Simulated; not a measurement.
# In: a trial structure relaxed, part 2 of 2

Aim: relax In from this start, black phosphorus type (Cmce, No. 64), and see where it ends.

DFT PBEsol, scalar-relativistic, plane waves, PAW. The steps go on from the part before.

## (4) The relaxation

input.yaml reads:

```yaml
crystal:
  lattice:
    - [0.0, 2.4437965645, 5.7495877747]
    - [1.8932108484, 0.0, 5.7495877747]
    - [1.8932108484, 2.4437965645, 0.0]
  atoms:
    - { symbol: In, position: [0.8672689008, 0.8672689008, 0.1327310992] }
    - { symbol: In, position: [0.1327310992, 0.1327310992, 0.8672689008] }
basis:
  ecutwfc: 420
kpoints:
  mp_grid: { grid: [20, 20, 20] }
hamiltonian:
  xc: pbesol
scf:
  occupations: { method: gaussian, width: 0.1 }
output:
  forces: true
  stress: true
  eigenvalues: true
relax:
  adjacent_minimum: "off"
  f_tol: 0.01
  max_steps: 80
  cell: { stress_tol: 0.05 }
```

What it wrote:

```text
Warning: RAYON_NUM_THREADS=1 ignored (pool sized by the plan → 1); use --threads N
basis.fft_grid_basis auto: the FFT boxes are laid along the combinations [[1, -1, 0], [0, 1, 0], [0, 0, 1]] of the cell's own vectors, 3.091, 6.053 and 3.091 Å long. The dense box has 24×45×24 points. Along the cell's own vectors, as sized, it would have 45×45×24, 1.88 times as many. basis.fft_grid_basis: typed keeps the cell's own vectors: state it where this run's energies or levels are differenced outside the engine with another run's, or held beside a run that keeps those vectors.
Engine: dft, x86_64-unknown-linux-gnu
Pseudopotentials: kind: paw
Pseudopotential: In, paw, valence charge 13, recommended cutoff 420 eV (normal), In.paw
Functional definition: PBEsol
  exchange = pbesol_x
  correlation = pbesol_c
Crystal: 2 atoms, lattice volume = 53.202 Å³
Basis set: ecut = 420 eV, 1033 PW (Γ), FFT grids on a1−a2, a2, a3, exchange–correlation on 48×90×48 points (8 copies of the dense FFT grid, shifted against one another)
Bands: 17, of which v1, the nominal top of the filled ones, is band 13 counted from 1 (12 counted from 0)
Symmetry: 8 space group operations
Space group: Fmmm (ITA 69), of the structure as read, at distance tolerance 3.8e-5 Å
k-points: 1166 of 8000
Non-local potential: In, projectors of the file, l = 0: 2, l = 1: 2, l = 2: 2, l = 3: 2
PAW form: soft (Blöchl's): semilocal exchange-correlation on the pseudo side does not see the compensation charge
PAW frozen core: In, regenerated for the run's functional, and the local potential with it (the file was generated under x = pbe(κ = 0.804, μ = 0.2195149727645171), c = pbe(β = 0.06672455060314922))
PAW one-centre angular grid: In, 590 points (default); XC on 64 Gauss nodes
Initial density: superposition of atomic densities (neutral atoms: chi_scale 0, normalization atom), corrected by the library's trained network
Initial wavefunctions: pseudopotential atomic-orbital guess
Functional: x = pbesol(κ = 0.804, μ = 0.12345679012345678), c = pbesol(β = 0.046)
SCF iter   1: F=—  HF=-11050.732432 eV  |F-HF|=—  |Δ(HF+E_count)|=         —  Δρ=3.24e-3  dr2=4.49e-3  ethr=1.77e-3  ⟨swp⟩=5.6  Hψ=97610  notcnv=0
preconditioner: auto → Kerker (q_TF=auto, 2.421 Å⁻¹)  [metal: Δε(μ)=0.000 eV  Ē_g=15.925 eV  σ=0.100 eV  W_gap=0.00  n_scr=12 (ndim 8)  ℏωp=26.0 eV  f_vac=0.000  D(μ)=0.96/eV (n_scr^D=2)]
SCF iter   2: F=—  HF=-11050.728679 eV  |F-HF|=—  |Δ(HF+E_count)|=   3.75e-3  Δρ=1.52e-3  dr2=1.13e-3  ethr=1.73e-5  ⟨swp⟩=2.0  Hψ=41378  notcnv=0
SCF iter   3: F=—  HF=-11050.728296 eV  |F-HF|=—  |Δ(HF+E_count)|=   3.83e-4  Δρ=3.95e-4  dr2=6.42e-5  ethr=4.33e-6  ⟨swp⟩=2.0  Hψ=34279  notcnv=0
SCF iter   4: F=—  HF=-11050.728303 eV  |F-HF|=—  |Δ(HF+E_count)|=   7.26e-6  Δρ=3.29e-4  dr2=4.88e-5  ethr=2.47e-7  ⟨swp⟩=2.0  Hψ=34750  notcnv=0
SCF iter   5: F=—  HF=-11050.728283 eV  |F-HF|=—  |Δ(HF+E_count)|=   2.03e-5  Δρ=6.37e-5  dr2=3.25e-6  ethr=1.88e-7  ⟨swp⟩=2.0  Hψ=31359  notcnv=0
SCF iter   6: F=—  HF=-11050.728282 eV  |F-HF|=—  |Δ(HF+E_count)|=   1.04e-6  Δρ=1.07e-5  dr2=1.76e-7  ethr=1.25e-8  ⟨swp⟩=2.0  Hψ=33847  notcnv=0
SCF iter   7: F=-11050.728282 eV  HF=-11050.728282 eV  |F-HF|=2.75e-9  |Δ(HF+E_count)|=   2.97e-8  Δρ=2.31e-6  dr2=6.09e-9  ethr=3.85e-10  ⟨swp⟩=5.8  Hψ=79745  notcnv=0
SCF 1 converged in 7 iterations: F = -11050.728282 eV  dr2 = 6.09e-9
relax step   1: F+E_penalty+E_count = -11050.72828186 eV  Δ(F+E_penalty+E_count) = +0.000e0 eV  max|allowed force component| = 2.274e-2 eV/Å  Δτ_max = 0.0000 Å  P = +0.082 GPa  Ω = 53.202 Å³  (7 SCF iters, dr2 threshold 1.00e-7 eV, accepted)
Crystal: 2 atoms, lattice volume = 53.295 Å³
Initial density: handed on by an earlier stage of this run
Initial wavefunctions: those handed on with the density
iter 1 solved again at ethr=3.64e-7 eV; its pass at ethr=3.10e-3 eV (dr2=9.47e-5 eV) is discarded
SCF iter   1: F=—  HF=-11050.730565 eV  |F-HF|=—  |Δ(HF+E_count)|=         —  Δρ=3.49e-4  dr2=8.99e-5  ethr=3.64e-7  ⟨swp⟩=2.4  Hψ=134726  notcnv=0
preconditioner: auto → Kerker (q_TF=auto, 2.421 Å⁻¹)  [metal: Δε(μ)=0.005 eV  Ē_g=15.980 eV  σ=0.100 eV  W_gap=0.03  n_scr=12 (ndim 8)  ℏωp=25.9 eV  f_vac=0.000  D(μ)=0.99/eV (n_scr^D=2)]
SCF iter   2: F=—  HF=-11050.730554 eV  |F-HF|=—  |Δ(HF+E_count)|=   1.14e-5  Δρ=2.16e-4  dr2=3.77e-5  ethr=3.46e-7  ⟨swp⟩=1.0  Hψ=19822  notcnv=0
SCF iter   3: F=—  HF=-11050.730547 eV  |F-HF|=—  |Δ(HF+E_count)|=   6.49e-6  Δρ=3.40e-5  dr2=1.13e-6  ethr=1.45e-7  ⟨swp⟩=2.3  Hψ=31587  notcnv=0
SCF iter   4: F=-11050.730547 eV  HF=-11050.730547 eV  |F-HF|=2.52e-8  |Δ(HF+E_count)|=   1.87e-7  Δρ=8.52e-6  dr2=6.02e-8  ethr=7.69e-10  ⟨swp⟩=6.4  Hψ=92193  notcnv=0
SCF 2 converged in 4 iterations: F = -11050.730547 eV  dr2 = 6.02e-8
relax step   2: F+E_penalty+E_count = -11050.73054723 eV  Δ(F+E_penalty+E_count) = -2.265e-3 eV  max|allowed force component| = 3.014e-3 eV/Å  Δτ_max = 0.0048 Å  P = -0.029 GPa  Ω = 53.295 Å³  energy of the carried Pulay correction = -2.019e-5 eV  (4 SCF iters, dr2 threshold 2.00e-7 eV, accepted)
Crystal: 2 atoms, lattice volume = 52.980 Å³
Basis set: ecut = 420 eV, 1029 PW (Γ), FFT grids on a1−a2, a2, a3, exchange–correlation on 48×90×48 points (8 copies of the dense FFT grid, shifted against one another)
iter 1 solved again at ethr=1.08e-5 eV; its pass at ethr=3.10e-3 eV (dr2=2.82e-3 eV) is discarded
SCF iter   1: F=—  HF=-11050.737798 eV  |F-HF|=—  |Δ(HF+E_count)|=         —  Δρ=2.16e-3  dr2=2.88e-3  ethr=1.08e-5  ⟨swp⟩=2.0  Hψ=142610  notcnv=0
preconditioner: auto → Kerker (q_TF=auto, 2.423 Å⁻¹)  [metal: Δε(μ)=0.002 eV  Ē_g=15.967 eV  σ=0.100 eV  W_gap=0.01  n_scr=12 (ndim 8)  ℏωp=26.0 eV  f_vac=0.000  D(μ)=1.00/eV (n_scr^D=2)]
SCF iter   2: F=—  HF=-11050.737485 eV  |F-HF|=—  |Δ(HF+E_count)|=   3.12e-4  Δρ=1.34e-3  dr2=1.24e-3  ethr=1.08e-5  ⟨swp⟩=1.0  Hψ=19822  notcnv=0
SCF iter   3: F=—  HF=-11050.737265 eV  |F-HF|=—  |Δ(HF+E_count)|=   2.20e-4  Δρ=1.84e-4  dr2=3.86e-5  ethr=4.76e-6  ⟨swp⟩=1.9  Hψ=25219  notcnv=0
SCF iter   4: F=—  HF=-11050.737258 eV  |F-HF|=—  |Δ(HF+E_count)|=   7.36e-6  Δρ=6.68e-5  dr2=3.91e-6  ethr=1.49e-7  ⟨swp⟩=2.1  Hψ=25366  notcnv=0
SCF iter   5: F=—  HF=-11050.737258 eV  |F-HF|=—  |Δ(HF+E_count)|=   1.61e-7  Δρ=1.70e-5  dr2=4.45e-7  ethr=1.50e-8  ⟨swp⟩=1.8  Hψ=21809  notcnv=0
SCF iter   6: F=-11050.737258 eV  HF=-11050.737258 eV  |F-HF|=2.90e-9  |Δ(HF+E_count)|=   6.81e-8  Δρ=4.50e-6  dr2=1.15e-8  ethr=7.69e-10  ⟨swp⟩=5.8  Hψ=81254  notcnv=0
SCF 3 converged in 6 iterations: F = -11050.737258 eV  dr2 = 1.15e-8
relax step   3: F+E_penalty+E_count = -11050.73725783 eV  Δ(F+E_penalty+E_count) = -6.711e-3 eV  max|allowed force component| = 2.155e-1 eV/Å  Δτ_max = 0.0309 Å  P = -0.092 GPa  Ω = 52.980 Å³  energy of the carried Pulay correction = +4.873e-5 eV  (6 SCF iters, dr2 threshold 2.00e-7 eV, accepted)
[... from here on, the SCF cycles and remarks between the steps are left out ...]
relax step   4: F+E_penalty+E_count = -11050.74042827 eV  Δ(F+E_penalty+E_count) = -3.170e-3 eV  max|allowed force component| = 3.811e-1 eV/Å  Δτ_max = 0.0653 Å  P = +0.886 GPa  Ω = 51.782 Å³  energy of the carried Pulay correction = +3.175e-4 eV  (6 SCF iters, dr2 threshold 2.00e-7 eV, accepted)
relax step   5: F+E_penalty+E_count = -11050.76778543 eV  Δ(F+E_penalty+E_count) = -2.736e-2 eV  max|allowed force component| = 4.894e-2 eV/Å  Δτ_max = 0.0532 Å  P = +0.024 GPa  Ω = 52.209 Å³  energy of the carried Pulay correction = +2.205e-4 eV  (6 SCF iters, dr2 threshold 2.00e-7 eV, accepted)
relax step   6: F+E_penalty+E_count = -11050.77089219 eV  Δ(F+E_penalty+E_count) = -3.107e-3 eV  max|allowed force component| = 2.834e-2 eV/Å  Δτ_max = 0.0087 Å  P = +0.085 GPa  Ω = 52.011 Å³  energy of the carried Pulay correction = +2.654e-4 eV  (5 SCF iters, dr2 threshold 2.00e-7 eV, accepted)
relax step   7: F+E_penalty+E_count = -11050.77130833 eV  Δ(F+E_penalty+E_count) = -4.161e-4 eV  max|allowed force component| = 3.652e-3 eV/Å  Δτ_max = 0.0076 Å  P = -0.024 GPa  Ω = 52.098 Å³  energy of the carried Pulay correction = +2.457e-4 eV  (5 SCF iters, dr2 threshold 1.91e-7 eV, accepted)
relax step   8: F+E_penalty+E_count = -11050.77137470 eV  Δ(F+E_penalty+E_count) = -6.637e-5 eV  max|allowed force component| = 1.725e-3 eV/Å  Δτ_max = 0.0018 Å  P = +0.006 GPa  Ω = 52.067 Å³  energy of the carried Pulay correction = +2.526e-4 eV  (4 SCF iters, dr2 threshold 4.50e-8 eV, accepted)
relax step   9: F+E_penalty+E_count = -11050.77186866 eV  Δ(F+E_penalty+E_count) = -4.940e-4 eV  max|allowed force component| = 1.715e-3 eV/Å  Δτ_max = 0.0000 Å  P = +0.025 GPa  Ω = 52.067 Å³  stress off target by 9.43e-2 GPa  SCF on the basis re-selected at this cell (its energy is not comparable with the rows above)  (6 SCF iters)
relax step  10: F+E_penalty+E_count = -11050.77191422 eV  Δ(F+E_penalty+E_count) = -4.556e-5 eV  max|allowed force component| = 2.940e-3 eV/Å  Δτ_max = 0.0002 Å  P = +0.027 GPa  Ω = 52.058 Å³  energy of the carried Pulay correction = +2.428e-6 eV  (3 SCF iters, dr2 threshold 2.22e-8 eV, accepted)
relax step  11: F+E_penalty+E_count = -11050.77195656 eV  Δ(F+E_penalty+E_count) = -4.234e-5 eV  max|allowed force component| = 8.705e-4 eV/Å  Δτ_max = 0.0006 Å  P = -0.004 GPa  Ω = 52.086 Å³  energy of the carried Pulay correction = -3.870e-6 eV  (4 SCF iters, dr2 threshold 1.75e-8 eV, accepted)
iter 1 solved again at ethr=1.57e-7 eV; its pass at ethr=3.10e-3 eV (dr2=4.08e-5 eV) is discarded
SCF iter   1: F=—  HF=-11050.771961 eV  |F-HF|=—  |Δ(HF+E_count)|=         —  Δρ=9.10e-6  dr2=1.79e-8  ethr=1.57e-7  ⟨swp⟩=2.4  Hψ=141610  notcnv=0
eigensolver tolerance schedule: the retry pair's looser diagonalisation over-reported the residual by 2282.77 of it (diagonalisation noise at 0.13 of the residual, at the tolerance the schedule requests for it); recorded, not acted on — ethr = c·dr2/N_el stays at c = 1.0e-1
SCF iter   2: F=—  HF=-11050.771961 eV  |F-HF|=—  |Δ(HF+E_count)|=   2.60e-7  Δρ=4.98e-6  dr2=8.27e-9  ethr=6.87e-11  ⟨swp⟩=2.9  Hψ=42045  notcnv=0
SCF iter   3: F=—  HF=-11050.771961 eV  |F-HF|=—  |Δ(HF+E_count)|=   2.65e-9  Δρ=1.59e-6  dr2=2.36e-9  ethr=3.18e-11  ⟨swp⟩=2.3  Hψ=35136  notcnv=0
SCF iter   4: F=—  HF=-11050.771961 eV  |F-HF|=—  |Δ(HF+E_count)|=  2.33e-10  Δρ=9.48e-7  dr2=4.06e-10  ethr=9.07e-12  ⟨swp⟩=1.7  Hψ=21266  notcnv=0
SCF iter   5: F=—  HF=-11050.771961 eV  |F-HF|=—  |Δ(HF+E_count)|=  3.46e-11  Δρ=2.41e-7  dr2=2.13e-11  ethr=1.56e-12  ⟨swp⟩=2.0  Hψ=34833  notcnv=0
SCF iter   6: F=-11050.771961 eV  HF=-11050.771961 eV  |F-HF|=5.46e-12  |Δ(HF+E_count)|=  1.27e-11  Δρ=7.67e-8  dr2=1.87e-12  ethr=1.00e-12  ⟨swp⟩=5.5  Hψ=80409  notcnv=0
SCF 12 converged in 6 iterations: F = -11050.771961 eV  dr2 = 1.87e-12
relax step  12: F+E_penalty+E_count = -11050.77196055 eV  Δ(F+E_penalty+E_count) = -3.993e-6 eV  max|allowed force component| = 8.497e-4 eV/Å  Δτ_max = 0.0000 Å  P = -0.004 GPa  Ω = 52.086 Å³  stress off target by 1.94e-2 GPa  SCF on the basis re-selected at this cell (its energy is not comparable with the rows above)  (6 SCF iters)
basis re-selected at this cell: Δ(F+E_penalty+E_count) = -3.993e-6 eV, ΔP = +0.000 GPa vs the last step (what re-selecting the basis moved, of the pressure what is left beyond the Pulay correction that the steps carried, after the strain that the cell walked since its last selection, with what the two solves' SCF thresholds leave and, on support functions, any second-order correction that the steps lacked; it is no measure of the basis error at this ecutwfc). This SCF's stress stands 1.94e-2 GPa from its target on what of the cell is left free (relax.cell.stress_tol is 5.00e-2 GPa) and its largest allowed force component is 8.50e-4 eV/Å (relax.f_tol is 1.00e-2 eV/Å): within both
SCF converged after 6 iterations
Free energy (F): -11050.771961 eV
Harris-Foulkes:  -11050.771961 eV  (|F-HF|=5.46e-12)
Internal energy: -11050.767508 eV  (E = F + TS)
E sigma→0 (E₀):  -11050.769734 eV
Entropy (-TS):   -0.004452 eV (-2.226 meV/atom)
Fermi energy:    10.090989 eV
--- Per-component energies (eV) ---
  E_band       = -50.064030
  E_kinetic    = 484.030467
  E_local      = -2176.773111  (includes V_loc(G=0)·N_el)
  E_nonlocal   = 734.704966
  E_hartree    = 853.459948
  E_xc         = -428.353058
  E_vxc        = -201.214682  (∫ρ·V_xc dr)
  E_paw        = -8163.106594  (= ΣΔE_a)
  E_vpaw       = -597.731562  (= ΣTr[D̂ρ^β])
  E_aug_tail   = 0.000051  (compensation charges beyond the density's cutoff)
  E_ewald      = -2355.201981
  E_core_change = 0.471805  (= ΣΔE_core)
  E_smearing   = -0.004452  (= −TS)
  E_closure    = 0.000000  (closes the sum)
  Σ components = -11050.771961   (vs F -11050.771961, Δ=0.00e0)
--- Forces (eV/Å), atoms counted from 1 ---
  atom   1  In    -0.00000000    -0.00000000     0.00084971
  atom   2  In     0.00000000     0.00000000    -0.00084971
  max |Σ_I F_I| component: 0.00e0 eV/Å
--- Stress (GPa, compression-positive) ---
       -0.007975      -0.000000      -0.000000
       -0.000000       0.015048      -0.000000
       -0.000000      -0.000000      -0.019375
  P = ⅓ Tr σ = -0.0041 GPa (-0.041 kbar)
--- Band table (eV; the first three rows and the last of 1166) ---
  k-point 0: bands = ["-4.7311", "-4.5082", "-4.4905", "-4.4658", "-4.4337", "-4.4017", "-4.2962", "-4.2830", "-4.2033", "-4.1453", "0.4697", "4.8058", "6.4031", "18.5034", "20.1289", "20.1335", "20.7391"]
  k-point 1: bands = ["-4.7267", "-4.5074", "-4.4895", "-4.4589", "-4.4271", "-4.3984", "-4.2987", "-4.2851", "-4.2080", "-4.1479", "0.5240", "4.8139", "6.5034", "18.4826", "19.4967", "19.7845", "20.1957"]
  k-point 2: bands = ["-4.7148", "-4.5093", "-4.4892", "-4.4396", "-4.4055", "-4.3856", "-4.3073", "-4.2896", "-4.2197", "-4.1551", "0.6875", "4.8523", "6.7900", "17.9273", "18.4422", "18.7642", "19.4449"]
  k-point 1165: bands = ["-4.7071", "-4.5264", "-4.4984", "-4.4721", "-4.4295", "-4.3879", "-4.3767", "-4.2512", "-4.1913", "-4.0941", "1.4549", "1.9517", "11.6397", "12.0980", "18.9046", "20.0525", "21.5522"]
--- Relaxed structure (10 steps of the walk, 10 accepted, 2 SCFs on fresh bases) ---
  F+E_penalty+E_count = -11050.77196055 eV   max|allowed force component| = 8.497e-4 eV/Å   (the final SCF, on the basis selected at the relaxed cell)
  cell:  # Å, volume = 52.0862 Å³
    - [0.0, 2.743293504071253, 5.804719574275699]
    - [1.6354582185840556, 0.0, 5.804719574275699]
    - [1.6354582185840556, 2.743293504071253, 0.0]
  atoms:
    - { symbol: In, position: [0.8698197648338332, 0.8698197648338329, 0.13018023516616695] }
    - { symbol: In, position: [0.13018023516616709, 0.13018023516616686, 0.869819764833833] }
```

Wall time 24 min (1 thread of an x86-64 CPU, shared host); peak memory 1.2 GiB.

Step by step:

```csv
step,energy from step 1 (eV/cell),largest force component (eV/Å),pressure (GPa),volume (Å³)
1,0.0000,0.0227,0.08,53.20
2,-0.0023,0.0030,-0.03,53.29
3,-0.0090,0.2155,-0.09,52.98
4,-0.0121,0.3811,0.89,51.78
5,-0.0395,0.0489,0.02,52.21
6,-0.0426,0.0283,0.08,52.01
7,-0.0430,0.0037,-0.02,52.10
8,-0.0431,0.0017,0.01,52.07
9,-0.0436,0.0017,0.02,52.07
10,-0.0436,0.0029,0.03,52.06
11,-0.0437,0.0009,0.00,52.09
12,-0.0437,0.0008,0.00,52.09
```

Step 1 is the start. Steps 9, 12 each repeat the geometry before them on a plane-wave basis chosen anew, so the energy can jump there without any move.

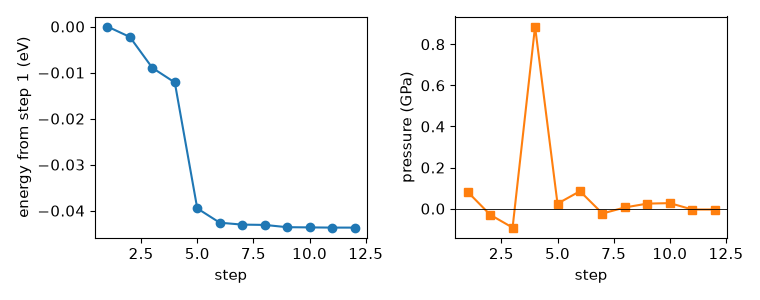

Energy and pressure along the relaxation.

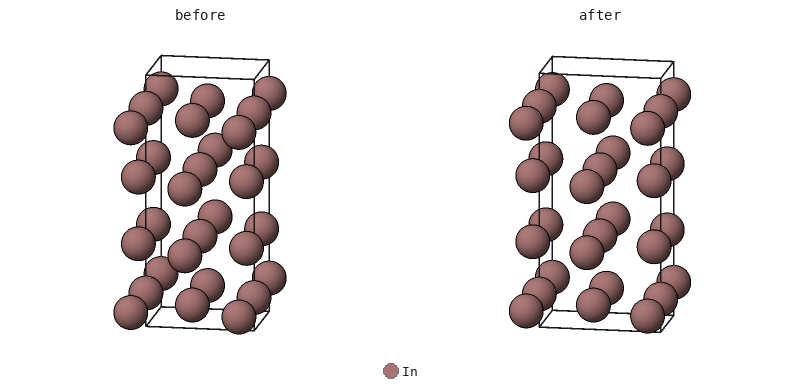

Before and after, at one scale.

Lengths and angles in the start's conventional setting:

|  | before | after | change |
| --- | --- | --- | --- |
| a (Å) | 3.786 | 3.271 | -13.6 % |
| b (Å) | 4.888 | 5.487 | +12.3 % |
| c (Å) | 11.499 | 11.609 | +1.0 % |
| volume (Å³/atom) | 26.60 | 26.04 | -2.1 % |
| shortest distance (Å) | 3.053 | 3.023 | -1.0 % |
| space group (0.01 Å) | Fmmm | Fmmm | same |

Forces and stress were held to the start's 8 operations: a distortion of lower symmetry was not tested.

## (5) Results

What follows sums up all 2 parts. Changes of volume or cell count from the first structure of part 1.

```
           quantity                                                                       value
cell (conventional)  a = 3.271 Å, b = 5.487 Å, c = 11.609 Å, α = 90.00°, β = 90.00°, γ = 90.00°
        space group                                                               Fmmm (No. 69)
             volume                                                               26.04 Å³/atom
    gap on the mesh                                                                none (metal)
```

The structure ended in another space group than at the start: Cmce to Fmmm.
